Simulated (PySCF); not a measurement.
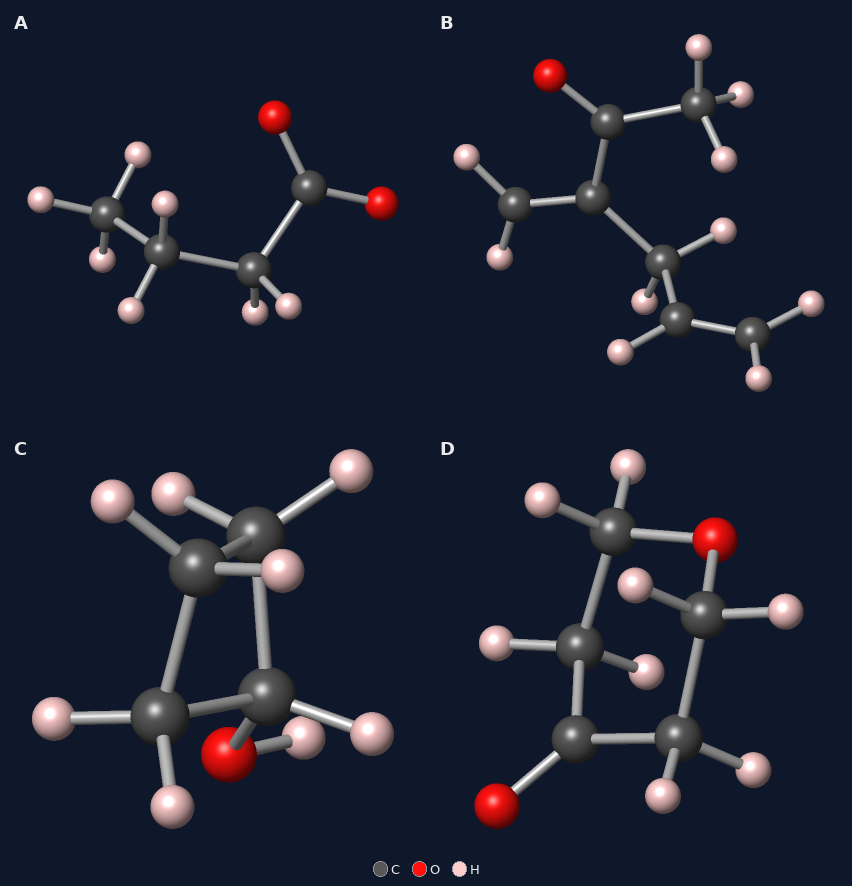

(Drawn from a calculation with PySCF.)

```xyz
15
charge 0, multiplicity 1
O     1.1571   -1.9974    0.9845
C     0.7227   -1.1212    0.2780
C     1.4375    0.1911    0.0451
C     0.4678    1.3641    0.2136
O    -0.6731    1.2072   -0.5828
C    -1.4131    0.0713   -0.2323
C    -0.6055   -1.2128   -0.4397
H     1.8126    0.1932   -0.9930
H     2.2960    0.2636    0.7277
H     0.9439    2.3089   -0.0853
H     0.1824    1.4569    1.2818
H    -1.7390    0.1356    0.8264
H    -2.3173    0.0680   -0.8577
H    -1.1473   -2.1027   -0.0895
H    -0.4007   -1.3276   -1.5182
```

Which picture belongs to the input above?

D. The file holds C5H8O2, `O=C1CCOCC1`.

Time and hardware: 4 timed runs behind this (inputs of 13 to 18 atoms) took 65 s to 2.7 min of wall time each, on one thread (processor not recorded).
